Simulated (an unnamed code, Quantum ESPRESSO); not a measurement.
# Gate doping of honeycomb InP, 1 layer, part 2 of 7

How rigid are the bands of honeycomb InP, 1 layer under field-effect doping?

Quantum ESPRESSO 7.5; plane-wave DFT, LDA, GBRV ultrasoft pseudopotentials; geometry by the unnamed code with PAW datasets.

So far: The starting structure; Geometry from the unnamed code.

## Step 3: Self-consistent run: neutral sheet, no gate

The neutral sheet is the reference for densities and bands.

Level of this step: plane-wave DFT, LDA, GBRV ultrasoft pseudopotentials (Quantum ESPRESSO 7.5).

g0.in

```
&control
  prefix = 'g0'
  outdir = './out'
  pseudo_dir = './pseudo'
  calculation = 'scf'
  tprnfor = .true.
  tefield = .true.
  dipfield = .true.
/
&system
  ibrav = 0
  nat = 2
  ntyp = 2
  ecutwfc = 40
  ecutrho = 200
  occupations = 'smearing'
  smearing = 'fd'
  degauss = 0.004
  edir = 3
  emaxpos = 0.245778
  eopreg = 0.01
  eamp = 0.0
  nbnd = 15
/
&electrons
  conv_thr = 1e-07
  mixing_beta = 0.4
  electron_maxstep = 120
  mixing_mode = 'local-TF'
/
ATOMIC_SPECIES
  P   30.9738  p_lda_v1.5.uspp.F.UPF
  In  114.8180  in_lda_v1.4.uspp.F.UPF
CELL_PARAMETERS angstrom
  4.22035101947101 0.00000000000000 -0.00000000000000
  -2.11017550973551 3.65493119574945 -0.00000000000000
  -0.00000000000000 -0.00000000000000 22.50000000000000
ATOMIC_POSITIONS crystal
  P   0.666666666667 0.333333333333 0.488950774493
  In  0.333333333333 0.666666666667 0.511049225507
K_POINTS automatic
  12 12 1 0 0 0
```

The run is started by

```
$ OMP_NUM_THREADS=1 mpirun -n 4 pw.x -nk 4 -in g0.in > g0.out
```

The log of the run:

```text
Program PWSCF v.7.5 starts
[citation notice left out]

     Parallel version (MPI & OpenMP), running on       4 processor cores
     Number of MPI processes:                 4
     Threads/MPI process:                     1

     MPI processes distributed on     1 nodes
[...]
Current dimensions of program PWSCF are:
     Max number of different atomic species (ntypx) = 10
     Max number of k-points (npk) =  40000
     Max angular momentum in pseudopotentials (lmaxx) =  4
     Presently no symmetry can be used with electric field

     K-points division:     npool     =       4
     Subspace diagonalization in iterative solution of the eigenvalue problem:
     a serial algorithm will be used

     G-vector sticks info
     --------------------
     sticks:   dense  smooth     PW     G-vecs:    dense   smooth      PW
     Sum         871     703    223               111677    79881   14119

     Using Slab Decomposition

     bravais-lattice index     =            0
     lattice parameter (alat)  =       7.9753  a.u.
     unit-cell volume          =    2342.1079 (a.u.)^3
     number of atoms/cell      =            2
     number of atomic types    =            2
     number of electrons       =        18.00
     number of Kohn-Sham states=           15
     kinetic-energy cutoff     =      40.0000  Ry
     charge density cutoff     =     200.0000  Ry
     scf convergence threshold =      1.0E-07
     mixing beta               =       0.4000
     number of iterations used =            8  local-TF  mixing
     Exchange-correlation=  SLA  PZ   NOGX NOGC
                           (   1   1   0   0   0   0   0)

     celldm(1)=   7.975308  celldm(2)=   0.000000  celldm(3)=   0.000000
     celldm(4)=   0.000000  celldm(5)=   0.000000  celldm(6)=   0.000000

     crystal axes: (cart. coord. in units of alat)
               a(1) = (   1.000000   0.000000  -0.000000 )
               a(2) = (  -0.500000   0.866025  -0.000000 )
               a(3) = (  -0.000000  -0.000000   5.331310 )

     reciprocal axes: (cart. coord. in units 2 pi/alat)
               b(1) = (  1.000000  0.577350  0.000000 )
               b(2) = (  0.000000  1.154701  0.000000 )
               b(3) = (  0.000000  0.000000  0.187571 )

     PseudoPot. # 1 for P  read from file:
     ./pseudo/p_lda_v1.5.uspp.F.UPF
     Pseudo is Ultrasoft + core correction, Zval =  5.0
     Generated by new atomic code, or converted to UPF format
     Using radial grid of  903 points,  6 beta functions with:
                l(1) =   0
                l(2) =   0
                l(3) =   1
                l(4) =   1
                l(5) =   2
                l(6) =   2
     Q(r) pseudized with  8 coefficients,  rinner =    1.300   1.300   1.300
                                                       1.300   1.300

     PseudoPot. # 2 for In read from file:
     ./pseudo/in_lda_v1.4.uspp.F.UPF
     Pseudo is Ultrasoft + core correction, Zval = 13.0
     Generated by new atomic code, or converted to UPF format
     Using radial grid of  889 points,  6 beta functions with:
                l(1) =   0
                l(2) =   0
                l(3) =   1
                l(4) =   1
                l(5) =   2
                l(6) =   2
     Q(r) pseudized with  6 coefficients,  rinner =    1.400   1.400   1.400
                                                       1.400   1.400

     atomic species   valence    mass     pseudopotential
     P                 5.00    30.97380     P ( 1.00)
     In               13.00   114.81800     In( 1.00)

     No symmetry found

   Cartesian axes

     site n.     atom                  positions (alat units)
         1        P      tau(   1) = (   0.5000000   0.2886751   2.6067482  )
         2        In     tau(   2) = (  -0.0000000   0.5773503   2.7245619  )

     number of k points=    74  Fermi-Dirac smearing, width (Ry)=  0.0040
                       cart. coord. in units 2pi/alat
        k(    1) = (   0.0000000   0.0000000   0.0000000), wk =   0.0138889
        k(    2) = (   0.0000000   0.0962250   0.0000000), wk =   0.0277778
        k(    3) = (   0.0000000   0.1924501   0.0000000), wk =   0.0277778
        k(    4) = (   0.0000000   0.2886751   0.0000000), wk =   0.0277778
        k(    5) = (   0.0000000   0.3849002   0.0000000), wk =   0.0277778
        k(    6) = (   0.0000000   0.4811252   0.0000000), wk =   0.0277778
        k(    7) = (   0.0000000  -0.5773503   0.0000000), wk =   0.0138889
        k(    8) = (   0.0833333   0.0481125   0.0000000), wk =   0.0277778
        k(    9) = (   0.0833333   0.1443376   0.0000000), wk =   0.0277778
        k(   10) = (   0.0833333   0.2405626   0.0000000), wk =   0.0277778
[...]
k(   74) = (  -0.5000000  -0.8660254   0.0000000), wk =   0.0138889

     Dense  grid:   111677 G-vectors     FFT dimensions: (  36,  36, 192)

     Smooth grid:    79881 G-vectors     FFT dimensions: (  36,  36, 180)

     Initial potential from superposition of free atoms

     starting charge      16.4999, renormalised to      18.0000

     negative rho (up, down):  5.049E-04 0.000E+00

     Adding external electric field

     Computed dipole along edir(3) :
        Dipole                0.4270 Ry au,          1.0853 Debye
        Dipole field          0.0023 Ry au,

        Potential amp.       -0.1929 Ry
        Total length         42.0936 bohr

     Starting wfcs are   13 randomized atomic wfcs +    2 random wfcs

     Self-consistent Calculation

     iteration #  1     ecut=    40.00 Ry     beta= 0.40
     Davidson diagonalization with overlap
     ethr =  1.00E-02,  avg # of iterations = 10.4

     negative rho (up, down):  1.486E-02 0.000E+00

     Adding external electric field

     Computed dipole along edir(3) :
        Dipole                0.4694 Ry au,          1.1930 Debye
        Dipole field          0.0025 Ry au,

        Potential amp.       -0.2120 Ry
        Total length         42.0936 bohr

     total energy              =    -148.86823115 Ry
     estimated scf accuracy    <       2.63204192 Ry

     iteration #  2     ecut=    40.00 Ry     beta= 0.40
[...]
negative rho (up, down):  4.761E-02 0.000E+00

[...]
Dipole                0.5148 Ry au,          1.3085 Debye
[...]
total energy              =    -148.61936989 Ry
     estimated scf accuracy    <       0.00563599 Ry

     iteration #  9     ecut=    40.00 Ry     beta= 0.40
[...]
negative rho (up, down):  2.044E-02 0.000E+00

[...]
Dipole                0.4223 Ry au,          1.0733 Debye
[...]
total energy              =    -148.61915721 Ry
     estimated scf accuracy    <       0.00223284 Ry

     iteration # 10     ecut=    40.00 Ry     beta= 0.40
[...]
negative rho (up, down):  1.102E-02 0.000E+00

[...]
Dipole                0.2531 Ry au,          0.6432 Debye
[...]
total energy              =    -148.61808094 Ry
     estimated scf accuracy    <       0.00137308 Ry

     iteration # 11     ecut=    40.00 Ry     beta= 0.40
[...]
c_bands:  1 eigenvalues not converged
     c_bands:  1 eigenvalues not converged
     c_bands:  1 eigenvalues not converged
     c_bands:  1 eigenvalues not converged
[...]
negative rho (up, down):  9.113E-03 0.000E+00

[...]
Dipole                0.2648 Ry au,          0.6730 Debye
[...]
total energy              =    -148.61809228 Ry
     estimated scf accuracy    <       0.00037640 Ry

     iteration # 12     ecut=    40.00 Ry     beta= 0.40
[...]
negative rho (up, down):  6.103E-03 0.000E+00

[...]
Dipole                0.2376 Ry au,          0.6040 Debye
[...]
total energy              =    -148.61803391 Ry
     estimated scf accuracy    <       0.00061739 Ry

     iteration # 13     ecut=    40.00 Ry     beta= 0.40
[...]
negative rho (up, down):  4.266E-03 0.000E+00

[...]
Dipole                0.1881 Ry au,          0.4781 Debye
[...]
total energy              =    -148.61780244 Ry
     estimated scf accuracy    <       0.00040246 Ry

     iteration # 14     ecut=    40.00 Ry     beta= 0.40
[...]
negative rho (up, down):  7.738E-04 0.000E+00

[...]
Dipole                0.1040 Ry au,          0.2644 Debye
[...]
total energy              =    -148.61775154 Ry
     estimated scf accuracy    <       0.00003778 Ry

     iteration # 15     ecut=    40.00 Ry     beta= 0.40
[...]
c_bands:  1 eigenvalues not converged
     c_bands:  1 eigenvalues not converged
[...]
negative rho (up, down):  8.152E-04 0.000E+00

[...]
Dipole                0.1435 Ry au,          0.3648 Debye
[...]
total energy              =    -148.61777304 Ry
     estimated scf accuracy    <       0.00006418 Ry

     iteration # 16     ecut=    40.00 Ry     beta= 0.40
[...]
negative rho (up, down):  6.361E-04 0.000E+00

[...]
Dipole                0.1446 Ry au,          0.3675 Debye
[...]
total energy              =    -148.61778314 Ry
     estimated scf accuracy    <       0.00000173 Ry

     iteration # 17     ecut=    40.00 Ry     beta= 0.40
[...]
negative rho (up, down):  3.457E-04 0.000E+00

[...]
Dipole                0.1446 Ry au,          0.3676 Debye
[...]
total energy              =    -148.61778419 Ry
     estimated scf accuracy    <       0.00000055 Ry

     iteration # 18     ecut=    40.00 Ry     beta= 0.40
[...]
negative rho (up, down):  3.300E-04 0.000E+00

[...]
Dipole                0.1447 Ry au,          0.3678 Debye
[...]
total energy              =    -148.61778428 Ry
     estimated scf accuracy    <       0.00000012 Ry

     iteration # 19     ecut=    40.00 Ry     beta= 0.40
[...]
negative rho (up, down):  3.036E-04 0.000E+00

[...]
Dipole                0.1450 Ry au,          0.3686 Debye
[...]
End of self-consistent calculation

          k = 0.0000 0.0000 0.0000 (  9877 PWs)   bands (ev):

   -17.5078 -17.3972 -17.3972 -17.2861 -17.2861 -13.5712  -5.4851  -3.6945
    -3.6945  -2.6119   0.1082   1.3276   1.3651   1.3652   1.5674

          k = 0.0000 0.0962 0.0000 (  9914 PWs)   bands (ev):

   -17.5065 -17.3979 -17.3933 -17.2876 -17.2854 -13.5122  -5.5111  -4.3278
    -3.8144  -2.0056   0.1677   1.2318   1.4040   1.6499   2.0929

          k = 0.0000 0.1925 0.0000 (  9974 PWs)   bands (ev):

   -17.5051 -17.3974 -17.3826 -17.2917 -17.2829 -13.3386  -5.9477  -4.8041
    -4.1067  -1.3573   0.2058   1.2419   1.6234   1.8870   2.1256

          k = 0.0000 0.2887 0.0000 (  9992 PWs)   bands (ev):

   -17.5082 -17.3920 -17.3695 -17.2970 -17.2779 -13.0644  -6.8819  -4.6528
    -4.4473  -1.1562  -0.0093   1.6284   2.0291   2.2007   2.4572

          k = 0.0000 0.3849 0.0000 ( 10010 PWs)   bands (ev):

   -17.5160 -17.3831 -17.3585 -17.3015 -17.2704 -12.7261  -7.7923  -4.7423
    -4.3251  -1.2672  -0.3679   1.9206   2.6092   2.7269   3.2494

          k = 0.0000 0.4811 0.0000 ( 10006 PWs)   bands (ev):

   -17.5235 -17.3756 -17.3521 -17.3041 -17.2632 -12.4089  -8.4738  -4.9375
    -3.9923  -1.4710  -0.7016   2.3374   3.2879   3.3682   3.6871

[...]
the Fermi energy is    -3.0007 ev

!    total energy              =    -148.61778430 Ry
     estimated scf accuracy    <       0.00000004 Ry
     smearing contrib. (-TS)   =      -0.00000083 Ry
     internal energy E=F+TS    =    -148.61778348 Ry

     The total energy is F=E-TS. E is the sum of the following terms:
     one-electron contribution =    -486.02998905 Ry
     hartree contribution      =     248.37939313 Ry
     xc contribution           =     -42.97839229 Ry
     ewald contribution        =     132.01109193 Ry
     electric field correction =       0.00011281 Ry

     convergence has been achieved in  19 iterations

     negative rho (up, down):  3.036E-04 0.000E+00

     Forces acting on atoms (cartesian axes, Ry/au):

     atom    1 type  1   force =     0.00000053    0.00000069    0.00687787
     atom    2 type  2   force =    -0.00000053   -0.00000069   -0.00687787

     Total force =     0.009727     Total SCF correction =     0.000262

[...]
=------------------------------------------------------------------------------=
   JOB DONE.
=------------------------------------------------------------------------------=
[key lines of the parts left out:]
Dipole field          0.0008 Ry au,
```

Numbers from this step:

```
free energy                          : -2022.0480 eV
Fermi energy                         : -3.001 eV
dipole along the normal              : 0.07674 e·Å
valence top, on the run's zero       : -3.468 eV
conduction bottom, on the run's zero : -2.612 eV
gap by band count                    : 0.8563 eV
```

The run needed 19 iterations to bring the estimated error under 1e-07 Ry.

## Step 4: Density by pp.x

The density shows how far the electrons spill into the vacuum.

g0.rho.in

```
&inputpp
  prefix = 'g0'
  outdir = './out'
  filplot = 'g0.rho.dat'
  plot_num = 0
/
```

The run is started by

```
$ OMP_NUM_THREADS=1 mpirun -n 4 pp.x -in g0.rho.in > g0.rho.out
```

The log of the run:

```text
[banner, memory and clock lines left out]
Program POST-PROC v.7.5 starts

          URL

     ./out/g0.save/

     IMPORTANT: XC functional enforced from input :
     Exchange-correlation= PZ
                           (   1   1   0   0   0   0   0)
     Any further DFT definition will be discarded
     Please, verify this is what you really want

     negative rho (up, down):  3.036E-04 0.000E+00

     Adding external electric field

     Computed dipole along edir(3) :
        Dipole                0.1450 Ry au,          0.3686 Debye
        Dipole field          0.0008 Ry au,

        Potential amp.       -0.0655 Ry
        Total length         42.0936 bohr

     Calling punch_plot, plot_num =   0
     Writing data to file  g0.rho.dat
     Message from routine chdens:
     namelist plot not found or invalid, exiting
```

Numbers from this step:

```
electrons by integration : 18.00 e
```

Mean over planes. Table of valence density, planar mean by z:

| z (Å) | valence density, planar mean (e/Å³) |
| --- | --- |
| 6 | 1.3e-6 |
| 8 | 3.9e-4 |
| 10 | 0.0891 |
| 12 | 0.424 |
| 14 | 0.00198 |
| 16 | 1.0e-5 |

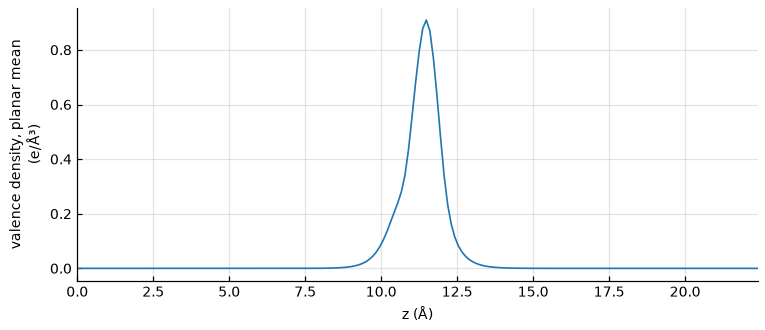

Valence density, planar mean against z.

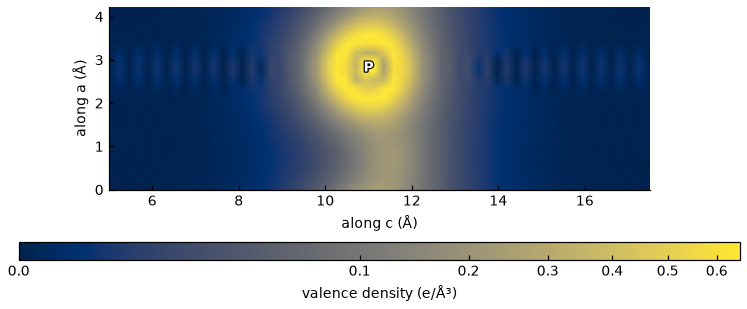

Valence density in the ca plane at fractional y = 0.333, with atoms of P within 0.2 Å of it. It is the smooth field of the valence electrons, not physical close to the nuclei. The colour scale is stretched toward low values. The far vacuum is left out of the map.

## Step 5: Potential by pp.x

The neutral sheet's potential is written as the reference.

g0.pot.in

```
&inputpp
  prefix = 'g0'
  outdir = './out'
  filplot = 'g0.pot.dat'
  plot_num = 11
/
```

The run is started by

```
$ OMP_NUM_THREADS=1 mpirun -n 4 pp.x -in g0.pot.in > g0.pot.out
```

[end of part 2 of 7]

[Logs are printed without paths, hosts, clocks, repeated set-up lines and the standing remarks that a program may print on its own settings, such as how far it seeks lower states.]

[Hosts, paths, dates, database ids (printed as entryN), source tags and the programs' standing remarks are cut or masked in the printed files.]

[Maps of the electrostatic potential energy from the unnamed code leave out the sawtooth potential of an applied field or a dipole correction, so their vacuum need not be flat; planar profiles and work functions include it.]
